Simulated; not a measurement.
**B2FH5Si: rigid torsion scan from a Python script**

A script is to give a rigid torsion scan; the system is B2FH5Si. SMILES: FBB[SiH3].

Program: the Python package of the program. Level of theory: Hartree-Fock/def2-SVP. These are calculated values, not measurements.

## Step 1: The structure

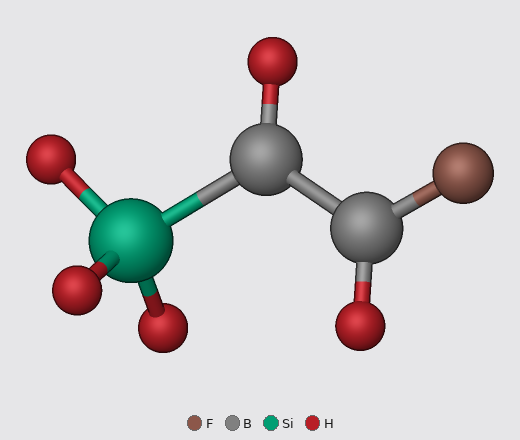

The starting structure, viewed from a chosen angle; fluorine brown, boron grey, silicon teal, hydrogen red.

The script holds or builds the structure itself.

## Step 2: Script

The input, b2fh5si_torsion.py:

```python
"""Energy of B2FH5Si as one group turns about a bond."""

import dft as az
from ase import Atoms

BASIS_SET = "def2-SVP"
FUNCTIONAL = "HF"
FMAX = 0.02


def main() -> None:
    atoms = Atoms(["F", "B", "B", "Si", "H", "H", "H", "H", "H"], positions=[
        (0.4835, 1.0901, -2.7481),
        (0.4522, 0.2315, -1.6321),
        (-0.2896, 0.6817, -0.2179),
        (-0.1568, -0.516, 1.3106),
        (0.9836, -0.8262, -1.7458),
        (-0.782, 1.7497, -0.111),
        (-0.8829, -1.7777, 0.9567),
        (1.2012, -0.7961, 1.6791),
        (-0.9206, 0.1167, 2.4914),
    ])

    # relax first, so that the scan starts from a minimum
    first = (
        az.Crystal.molecule_from_ase(atoms).calculation()
        .basis(gaussian=BASIS_SET)
        .functional(FUNCTIONAL)
        .relax(force_tolerance=FMAX, max_steps=80)
    )
    atoms.positions = first.run(threads=1).report["positions_ang"]

    start = atoms.get_dihedral(1, 2, 3, 6)
    energies = {}
    for turn in range(0, 121, 15):
        turned = atoms.copy()
        turned.set_dihedral(1, 2, 3, 6, start + turn, indices=[3, 6, 7, 8])
        base = az.Crystal.molecule_from_ase(turned).calculation().basis(gaussian=BASIS_SET).functional(FUNCTIONAL)
        energies[round((start + turn) % 360)] = base.run(threads=1).report["free_energy_ev"]
    floor = min(energies.values())
    print("dihedral B1-B2-Si3-H6 (deg)   E - E(min) (kJ/mol)")
    for angle, e in sorted(energies.items()):
        print(f"{angle:8d} {96.485332 * (e - floor):14.3f}  " + "#" * int(30 * (e - floor) / max(max(energies.values()) - floor, 1e-9)))


if __name__ == "__main__":
    main()
```

## Step 3: The calls as engine input

The engine receives this input (first run):

```yaml
crystal:
  periodic: [false, false, false]
  atoms:
    - { symbol: F, position_ang: [0.4835, 1.0901, -2.7481] }
    - { symbol: B, position_ang: [0.4522, 0.2315, -1.6321] }
    - { symbol: B, position_ang: [-0.2896, 0.6817, -0.2179] }
    - { symbol: Si, position_ang: [-0.1568, -0.516, 1.3106] }
    - { symbol: H, position_ang: [0.9836, -0.8262, -1.7458] }
    - { symbol: H, position_ang: [-0.782, 1.7497, -0.111] }
    - { symbol: H, position_ang: [-0.8829, -1.7777, 0.9567] }
    - { symbol: H, position_ang: [1.2012, -0.7961, 1.6791] }
    - { symbol: H, position_ang: [-0.9206, 0.1167, 2.4914] }
basis:
  gaussian:
    orbitals: def2-SVP
hamiltonian:
  xc: hf
relax:
  f_tol: 0.02
  max_steps: 80
```

## Step 4: Launch

Run with:

```sh
> python b2fh5si_torsion.py
```

The log of the run:

```text
dihedral B1-B2-Si3-H6 (deg)   E - E(min) (kJ/mol)
       1          1.957  ##################
     241          0.000
     256          0.362  ###
     271          1.242  ###########
     286          2.259  ####################
     301          3.010  ###########################
     316          3.243  ##############################
     331          2.971  ###########################
     346          2.436  ######################
```

Wall time 34 s (1 thread of Arm Neoverse V2, shared host); peak memory 0.22 GiB.

## Step 5: The relaxation of run 0, step by step

Relaxation path:

```
step  E - E(step 1) (eV)  largest force component (eV/Å)
   1              0.0000                          3.7473
   2             -0.3547                          1.2590
   3             -0.4749                          0.5815
   4             -0.5318                          0.3378
   5             -0.5681                          1.0342
   6             -0.6550                          0.5805
   7             -0.7172                          0.2515
   8             -0.7243                          0.5515
   9             -0.6483                          1.8100
  10             -0.7485                          0.2035
  11             -0.7498                          0.2859
  12             -0.7538                          0.1023
  13             -0.7556                          0.0286
  14             -0.7455                          0.4054
  15             -0.7562                          0.0291
  16             -0.7568                          0.0418
  17             -0.7565                          0.0909
  18             -0.7572                          0.0182
  19             -0.7579                          0.0409
  20             -0.7582                          0.0621
  21             -0.7584                          0.0631
  22             -0.7587                          0.0587
  23             -0.7588                          0.0366
  24             -0.7589                          0.0170
  25             -0.7587                          0.0481
  26             -0.7589                          0.0208
  27             -0.7590                          0.0116
```

Step 1 is the start. Steps 9, 14, 17, 25 were tried and not accepted.

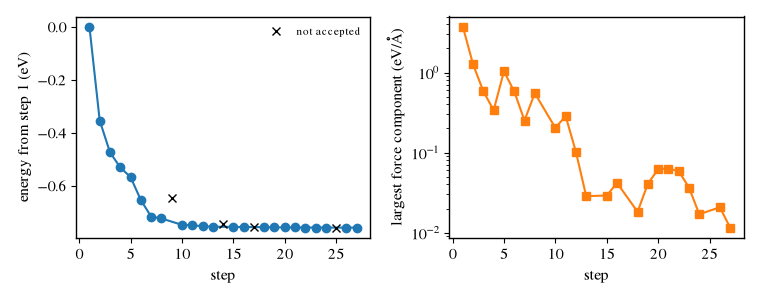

Energy and largest force along the relaxation.

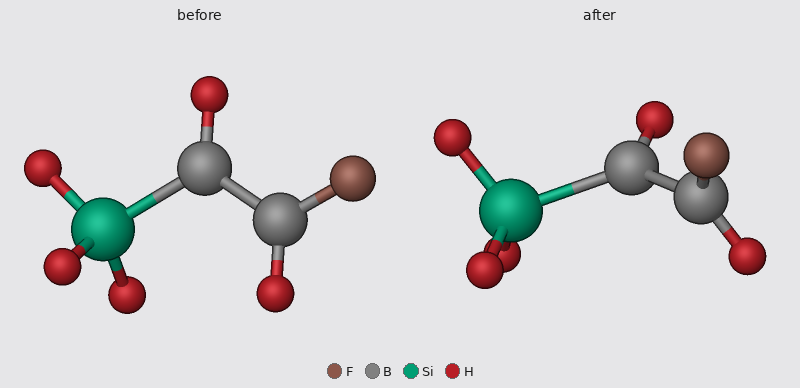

Before and after, at one scale.

Before: Bond lengths: F1–B2 1.408 Å, B2–B3 1.659 Å, B3–Si4 1.946 Å, B2–H5 1.189 Å, B3–H6 1.181 Å, Si4–H7 1.498 Å, Si4–H8 1.435 Å, Si4–H9 1.542 Å. Angles: F1–B2–B3 121.3°, F1–B2–H5 117.2°, B3–B2–H5 121.5°, B2–B3–Si4 118.2°, B2–B3–H6 120.6°, Si4–B3–H6 120.9°, B3–Si4–H7 107.4°, B3–Si4–H8 112.7°, B3–Si4–H9 108.4°, H7–Si4–H8 110.8°, H7–Si4–H9 106.6°, H8–Si4–H9 110.6°.

After: Bond lengths: F1–B2 1.322 Å, B2–B3 1.704 Å, B3–Si4 2.047 Å, B2–H5 1.206 Å, B3–H6 1.204 Å, Si4–H7 1.487 Å, Si4–H8 1.485 Å, Si4–H9 1.487 Å. Angles: F1–B2–B3 121.5°, F1–B2–H5 116.3°, B3–B2–H5 122.2°, B2–B3–Si4 125.9°, B2–B3–H6 118.7°, Si4–B3–H6 115.4°, B3–Si4–H7 109.1°, B3–Si4–H8 113.9°, B3–Si4–H9 109.0°, H7–Si4–H8 108.0°, H7–Si4–H9 108.5°, H8–Si4–H9 108.2°.

Run 0 is this relaxation; the runs after it count from 1.

## Step 6: What each run gave

One row for each of the 9 runs:

```tsv
run	turn (°)	energy from run 1 (eV)	SCF cycles	CPU time (s)
1	0	0.0000	12	0.48
2	15	0.0038	12	0.47
3	30	0.0129	12	0.47
4	45	0.0234	12	0.48
5	60	0.0312	12	0.48
6	75	0.0336	12	0.48
7	90	0.0308	12	0.48
8	105	0.0253	12	0.47
9	120	0.0203	12	0.48
```

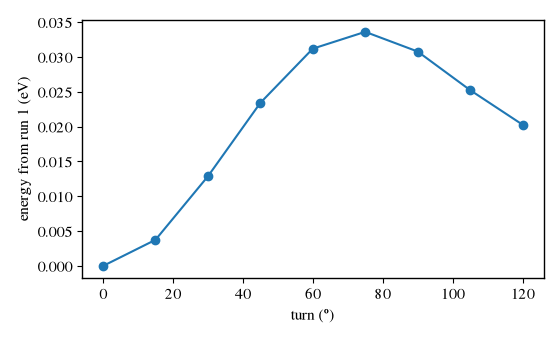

Energy against turn; lines join the points.

## Step 7: What came out

| quantity | value |
| --- | --- |
| runs compared | 9 |
| range of energy | 0.034 eV |
| lowest point, turn (°) | 0 |

In words: The lowest point lies at a turn of 0°, the highest 0.034 eV (3.2 kJ/mol) above it at 75°. The grid can miss the true lowest and highest points, and the rest of the molecule is held rigid. Run 0: The relaxation took 22 moves; the largest shift is 1.287 Å, of atom 1 (F). So large a move can change the bonding: the results belong to the relaxed structure. The scan is rigid and the energies are electronic, in a modest basis. With rigid groups the curve can differ much from the relaxed path, the start wasn't checked as a minimum of this torsion, and equivalent turns needn't return to the same energy.
